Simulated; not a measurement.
A series of calculations on CH₇BFN

Part 1: Relaxation

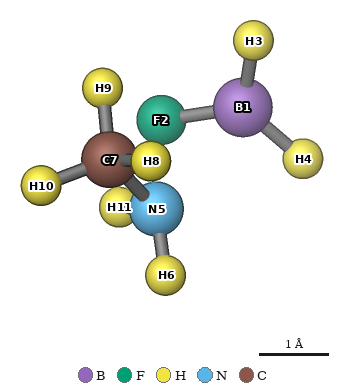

This is the input geometry for a relaxation of CH7BFN. Style: ball-and-stick. Shown from a free direction.

The run was meant to prepare an end point of a later path (reaction) calculation, from a guessed geometry; whether the relaxed structure still is that end point isn't judged here.

All numbers below come from an electronic-structure code, RKS PBE0/6-31G*.

Input file:
```yaml
crystal:
  periodic: [false, false, false]
  atoms:
    - { symbol: B, position_ang: [0.074766, 0.424436, -0.23813] }
    - { symbol: F, position_ang: [-0.485458, 0.794244, 0.912095] }
    - { symbol: H, position_ang: [1.274693, 0.440463, -0.303383] }
    - { symbol: H, position_ang: [-0.649538, 0.223316, -1.171873] }
    - { symbol: "N", position_ang: [-0.131518, -1.971413, 1.063608] }
    - { symbol: H, position_ang: [-0.772254, -2.740005, 0.894191] }
    - { symbol: C, position_ang: [1.016556, -2.400813, 1.846215] }
    - { symbol: H, position_ang: [1.569528, -3.168115, 1.29512] }
    - { symbol: H, position_ang: [1.692011, -1.550757, 1.985408] }
    - { symbol: H, position_ang: [0.774364, -2.806121, 2.843057] }
    - { symbol: H, position_ang: [-0.65905, -1.228333, 1.554992] }
basis:
  gaussian: { orbitals: "6-31G*" }
hamiltonian:
  xc: pbe0
relax:
  f_tol: 0.03
  max_steps: 50
output:
  orbitals: {}
```

Command:
```bash
dft run input.yaml --threads 1 --pin off --max-ram 2048MiB --backend cpu --events-out ev --progress --plain --runs-dir out
```

What does the optimiser find from here?

Over 14 accepted moves (15 points after the start) the energy falls by 23.6 kcal/mol. The largest force component goes from 0.96 to 0.021 eV/Å. The line search rejected the trial step at point 6 of the run, counted from 0. H3 moves most after the best rigid fit: 1.06 Å. By element the largest moves are H 1.06 Å, F 0.94 Å, B 0.74 Å, N 0.38 Å, C 0.36 Å. Some distances before and after: B1–N5 2.734 → 1.660 Å, B1–F2 1.332 → 1.395 Å, N5–C7 1.454 → 1.473 Å, B1–H3 1.202 → 1.220 Å. New bonds form, among them: B1–N5 (2.73 → 1.66 Å). Bond angles that change, for instance: H3–B1–H4 124.3° → 115.0°, N5–C7–H10 114.9° → 112.0°, F2–B1–H3 117.6° → 114.7°.

Final geometry:

```xyz
11

B     0.1394   -0.2363    0.0974
F     0.4336    0.7014    1.0878
H     1.0878   -0.5566   -0.6007
H    -0.8998   -0.0302   -0.5075
N    -0.1915   -1.6146    0.9604
H    -0.4662   -2.3473    0.3079
C     0.9360   -2.0539    1.8010
H     1.7740   -2.2912    1.1430
H     1.2184   -1.2120    2.4339
H     0.6764   -2.9225    2.4133
H    -1.0038   -1.4199    1.5448
```

The end point in the same view:

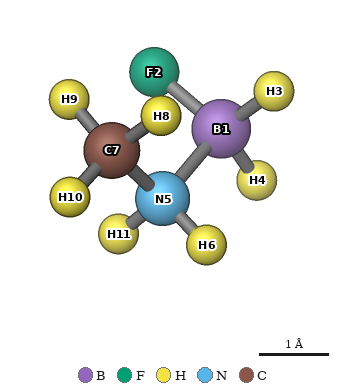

Part 2: Relaxation

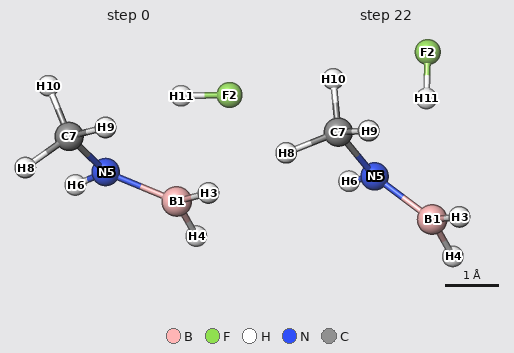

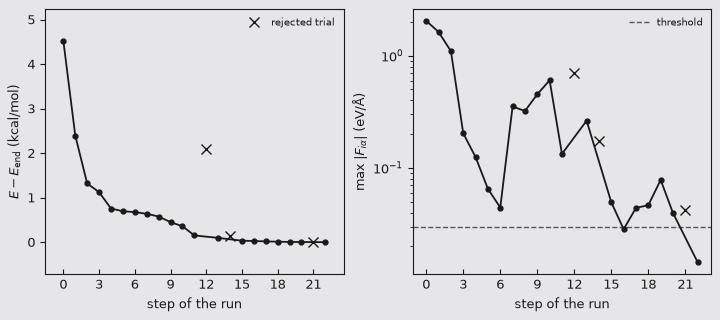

First and last geometry of a relaxation of CH7BFN, with the history of the run. A ball-and-stick model, seen at a tilt.

The run was meant to prepare an end point of a later path (reaction) calculation, from a guessed geometry; whether the relaxed structure still is that end point isn't judged here.

Theory: RKS PBE0/6-31G* in the program. Set-up: no spin polarisation; force threshold 0.03 eV/Å; at most 50 steps.

Question: What do the curves and the structures tell?

Answer: It converged. The energy falls by 4.52 kcal/mol in 19 accepted moves (22 points after the start). Largest force component: 2 eV/Å at the start, 0.014 eV/Å at the end. The line search rejected the trial steps at points 12, 14, 21 of the run, counted from 0. The forces were under the threshold at step 16 (counted from 0), but the run went on from there. The largest move after the best rigid fit is that of F2, 1.39 Å. By element the largest moves are F 1.39 Å, H 0.58 Å, B 0.38 Å, C 0.28 Å, N 0.24 Å. Some distances before and after: B1–N5 1.473 → 1.398 Å, F2–H11 0.931 → 0.942 Å, N5–C7 1.447 → 1.456 Å.

```tsv
step	E − E(0), kcal/mol	largest force component, eV/Å	note
0	0.00	2.0458	
1	-2.13	1.6277	
2	-3.20	1.0977	
3	-3.40	0.2035	
4	-3.76	0.1247	
5	-3.83	0.0651	
6	-3.84	0.0443	
7	-3.88	0.3525	
8	-3.94	0.3211	
9	-4.07	0.4527	
10	-4.16	0.6032	
11	-4.37	0.1333	
12	-2.44	0.7033	rejected
13	-4.42	0.2635	
14	-4.38	0.1736	rejected
15	-4.49	0.0493	
16	-4.49	0.0283	
17	-4.50	0.0440	
18	-4.51	0.0464	
19	-4.51	0.0781	
20	-4.52	0.0395	
21	-4.52	0.0421	rejected
22	-4.52	0.0144
```

Limits of the set-up: the start holds two separate molecules, 2.3 Å apart at their closest, whose relative position is a soft coordinate and is computed without a dispersion correction.

Part 3: Path

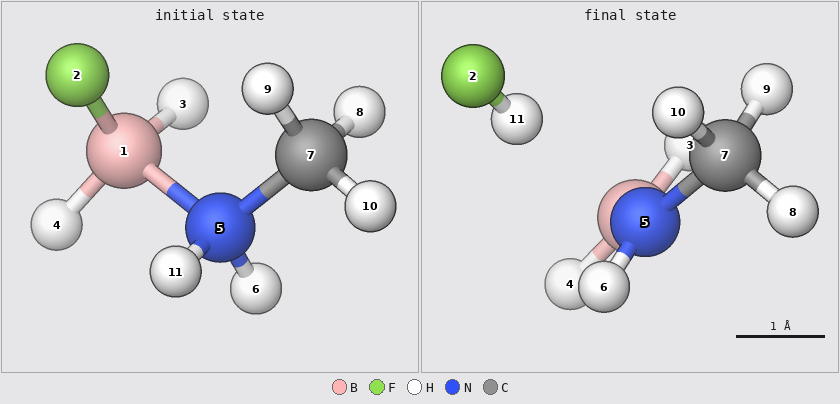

The two relaxed end points of a path for CH7BFN. Style: ball-and-stick. Shown at a tilt.

These are results of an electronic-structure code, RKS PBE0/6-31G*, not measurements.

Set-up: 5 movable images; climbing image; force threshold 0.05 eV/Å; iteration limit 60.

Start:
```xyz
11

B     0.1103   -0.2554    0.0822
F     0.4044    0.7045    1.0512
H     1.0532   -0.5736   -0.6243
H    -0.9407   -0.0762   -0.5106
N    -0.1862   -1.6228    0.9745
H    -0.4590   -2.3713    0.3393
C     0.9603   -2.0295    1.8057
H     1.7921   -2.2657    1.1395
H     1.2388   -1.1721    2.4192
H     0.7235   -2.8909    2.4372
H    -0.9927   -1.4301    1.5675
```

End:
```xyz
11

B     0.2791   -0.6584   -0.4282
F    -1.0655   -0.2227    2.7221
H     1.3087   -0.0474   -0.4749
H    -0.6175   -0.4845   -1.2030
N     0.1011   -1.5939    0.5958
H    -0.7376   -2.1636    0.5959
C     1.0953   -2.0270    1.5677
H     1.4095   -3.0591    1.3771
H     1.9688   -1.3768    1.4873
H     0.6947   -1.9556    2.5833
H    -0.7325   -0.3942    1.8581
```

Predict the minimum-energy path and its barrier.

Answer. The energy climbs by 1.55 eV to image 4 and then falls by 0.35 eV, so the end point sits at +1.20 eV. Breaking: B1–F2 (1.40 → 1.84 at the top → 3.45 Å), N5–H11 (1.02 → 1.48 at the top → 1.93 Å). Forming: F2–H11 (2.60 → 1.04 at the top → 0.94 Å). The band is converged. At the top, the vibrational analysis gives one imaginary mode (487i cm⁻¹), as a transition state must have.

Energies of the converged images:

| image | path (Å) | E (eV) |
| --- | --- | --- |
| 0 | 0.00 | 0.000 |
| 1 | 0.69 | 0.033 |
| 2 | 1.39 | 0.085 |
| 3 | 2.08 | 0.294 |
| 4 | 2.78 | 1.550 |
| 5 | 3.96 | 1.230 |
| 6 | 5.15 | 1.200 |

The geometry at the top of the path:

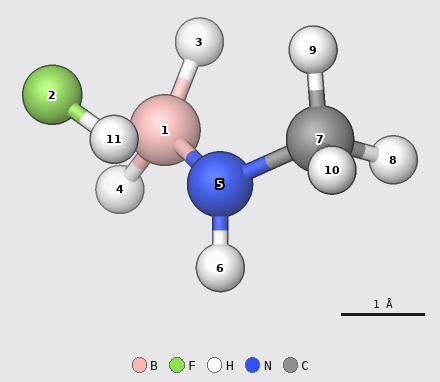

Cost: 3.6 min on 1 thread of Arm Neoverse V2 (shared host), peak memory 0.17 GiB.
